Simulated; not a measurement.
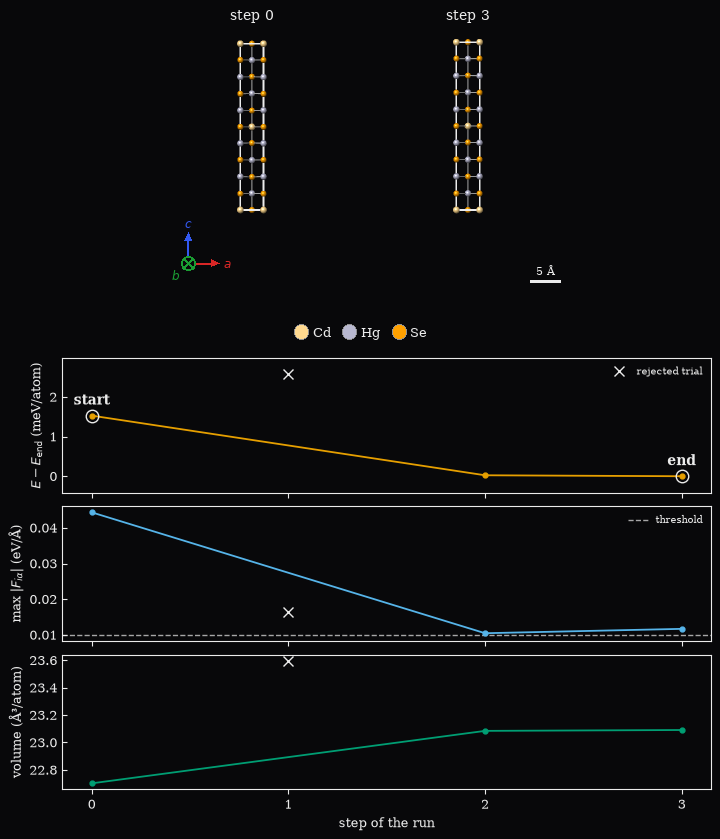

First and last geometry of a relaxation of a crystal of CdHg$_{4}$Se$_{5}$ (built on the SnPb4S5-139 type type), with the history of the run. The picture is a ball-and-stick view of the conventional cell (2 times the calculation's cell), seen along the b axis. Lengths and directions refer to the drawn axes.

Computed with DFT, r2SCAN+rVV10, plane waves, PAW. Set-up: plane-wave cutoff 500 eV; k-point mesh 8 × 8 × 8; occupations fermi dirac; smearing width 0.03 eV; no spin polarisation; cell and atoms relaxed; force threshold 0.01 eV/Å; at most 120 steps.

Q: What do the curves and the structures tell?

A: The run was cut off at its time limit before the relaxation converged, so the last structure is only a point on the way. Over 2 accepted moves (3 points after the start) the energy falls by 1.5 meV per atom. Largest force component: 0.044 eV/Å at the start, 0.012 eV/Å at the end. The pressure goes from 1.26 to −0.02 GPa. The line search rejected the trial step at point 1 of the run. The largest moves relative to the cell, 0.010 Å, are those of Se atoms. By element the largest moves are Se 0.010 Å, Hg 0.003 Å. Cd stays in place. Cell: a = b 3.984 → 4.000 Å (+0.4 %), c 28.609 → 28.867 Å (+0.9 %). Volume +1.7 %. Near-neighbour distances that change, for instance: Hg–Se 2.843 → 2.876 Å, Cd–Se 2.790 → 2.821 Å, Hg–Se 2.883 → 2.903 Å, Hg–Se 2.948 → 2.966 Å. The space group stays I4/mmm (No. 139).

Cost: the r2SCAN+rVV10 relaxation behind this (10 atoms in its input) was stopped at its time limit after 7.6 min of wall time on 4 threads of Intel Xeon at 2.5 GHz (Skylake/Cascade Lake), with a peak memory of 2.3 GiB. Command: `dft run input.yaml --threads 4 --pin off --max-ram 4608MiB --backend cpu --events-out ev --progress --plain --runs-dir out`. The host was shared, and the program was a development build.
